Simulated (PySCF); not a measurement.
Frequency calculation of GeOF₂

System: GeOF₂.
Method: RKS-based PBE0, Ge def2-TZVP, O def2-TZVP, F def2-TZVP; non-relativistic Hamiltonian; density fitting (PySCF 2.14.0).

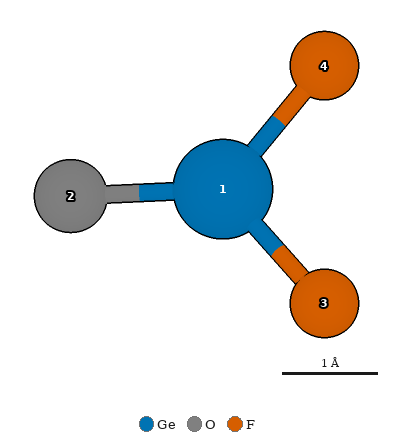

**Figure 1.** The input geometry (ball-and-stick view, seen at a tilt; atoms are numbered from 1 in the order of the input). Sticks mark near contacts.

**Input file**
```python
from pyscf import gto, scf, dft
mol = gto.M(atom='''
Ge     0.116743    -0.025190    -0.000000
O      1.698798    -0.366548    -0.000003
F     -0.939558     0.202730    -1.314934
F     -0.939554     0.202725     1.314938''',
    basis={'Ge': 'def2-TZVP', 'O': 'def2-TZVP', 'F': 'def2-TZVP'},
    charge=0, spin=0)
mf = dft.RKS(mol, xc='PBE0')
mf.grids.atom_grid = (75, 302)
aux = {'Ge': 'def2-universal-JKFIT', 'O': 'def2-universal-JKFIT', 'F': 'def2-universal-JKFIT'}
mf = mf.density_fit(auxbasis=aux)
mf.conv_tol = 1e-09
mf.diis_space = 10
mf.max_cycle = 60
mf.verbose = 4
mf.kernel()
```

The script is an equivalent of the set-up of the self-consistent field. The run itself was carried out by a driver, which started from the orbitals of the step before it where there was one and computed the further properties.

Machine: 4 threads of Arm Neoverse V2, 112 GiB of memory available, shared host.

Launch command:
```bash
OMP_NUM_THREADS=4 python axn.py task.json out
```

**Output**
```
init E= -2351.54106570123
  HOMO = -0.344952138611755  LUMO = -0.106250375914874  gap/eV = 6.49541
cycle= 1 E= -2351.54106570124  delta_E= -9.09e-12  |g|= 5.84e-07  |ddm|= 4.25e-07
  HOMO = -0.344951948433532  LUMO = -0.106250313322446  gap/eV = 6.49540
Extra cycle  E= -2351.54106570124  delta_E= -9.09e-13  |g|= 1.09e-06  |ddm|= 7.8e-07
converged SCF energy = -2351.54106570124
```

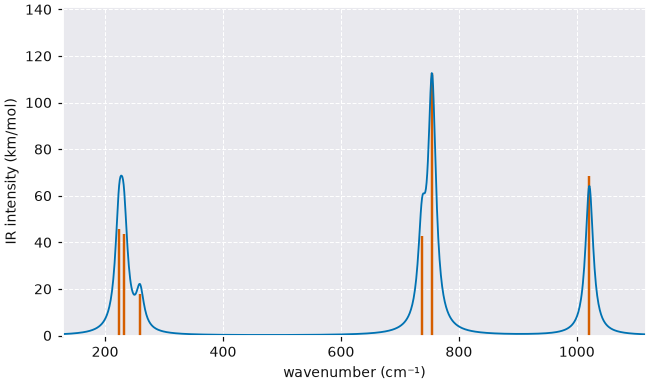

**Figure 2.** Harmonic infrared spectrum, unscaled: sticks (degenerate modes added up, dark ones marked on the axis) with a Lorentzian envelope of 16 cm⁻¹ full width, scaled to the tallest stick. 6 modes from 224 to 1021 cm⁻¹, none imaginary. The strongest line is at 755 cm⁻¹ (113 km/mol). All modes, in cm⁻¹ (km/mol): 224 (46), 232 (44), 259 (18.0), 738 (43), 755 (113), 1021 (69).

**Results in brief**

- outcome: converged
- total energy: −2351.541066 hartree
- HOMO: −9.39 eV
- LUMO: −2.89 eV
- zero-point energy: 0.007355 hartree
- dipole moment: 1.54 D
- wavenumbers, lowest and highest: 224 and 1021 cm⁻¹
- wall time: 97 s (CPU time 4.4 min)
- peak memory: 1.5 GiB
